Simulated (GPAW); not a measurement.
# Deformation density of MnNi₃

MnNi₃ in the cubic space group Pm3̄m, with a = 3.574 Å. Plotted is the density by PBE in GPAW (a 450 eV cutoff and 7 × 7 × 7 k-points) minus the superposed densities of free spherical atoms, in a plane that holds the shortest Ni–Ni distance. The cell and the atoms were relaxed with PBE first. The run is spin-polarised and started ferromagnetic. Red marks more electrons than in the free atoms, blue fewer; grey discs hide the 0.65 Å about each nucleus in or near the plane.

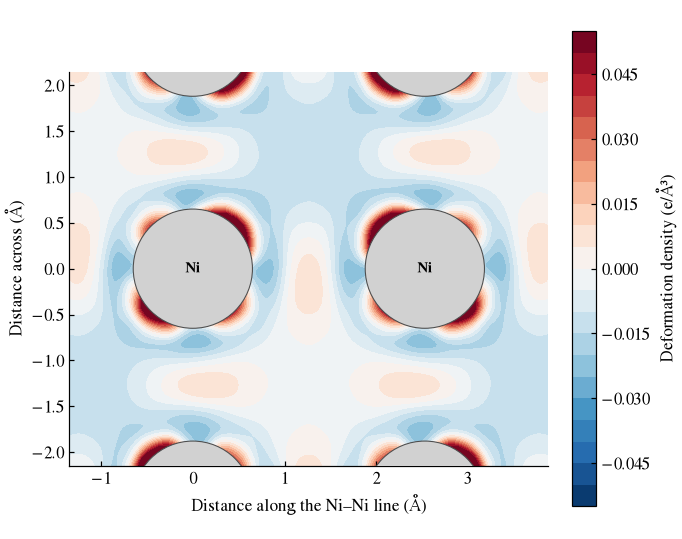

The two atoms are 2.53 Å apart, and the deformation density between them is highest about halfway, at 0.011 e/Å³. There is no strong ridge between the nuclei, as is usual for metals, whose bonding electrons are spread over the whole crystal. Summed over the region nearest to each atom, the charges are Ni −0.03 e and Mn +0.09 e (positive: electrons lost). In the whole cell, more than half an ångström from the nuclei, the deformation density runs from −0.049 to 0.272 e/Å³. Whether MnNi₃ takes this structure at room conditions isn't tested here.

Values given without a source come from calculations.

Cost of the run (GPAW, SCF and density, PBE, spin-polarised, MnNi3, 4 atoms, k-mesh 7×7×7, cutoff 450 eV): 34 s of wall time on 4 MPI ranks of Arm Neoverse N1, shared host.
